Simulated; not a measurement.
# States layer by layer in Cl/Pt(111)

The density of states of Cl/Pt(111), projected onto the atoms of each layer (PBE, 6 × 6 k-points in the plane). Symbols along the top name the layers, the dashed line is the Fermi level. The brightest or darkest 1 % of values share one colour.

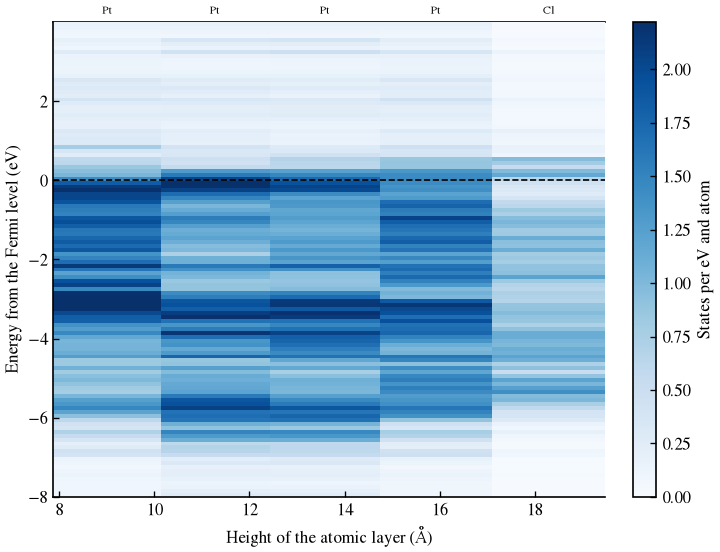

Within 1 eV of the Fermi level the Pt layer at 9.0 Å has the most states, 1.30 per eV and atom, and the Cl layer at 18.3 Å the fewest, 0.56. There is one Cl atom to 13.3 Å² of surface. Cl sits on the upper face alone, in fcc hollows; whether it would rather sit elsewhere isn't told here. The lower face is bare. Spin–orbit coupling is left out.

Values given without a source come from calculations.

Cost of the run (relaxation of atoms and DOS, PBE, Pt8Cl, 18 atoms, k-mesh 6×6×1, cutoff 420 eV): 15 min of wall time on 4 threads of Arm Neoverse V1, shared host.
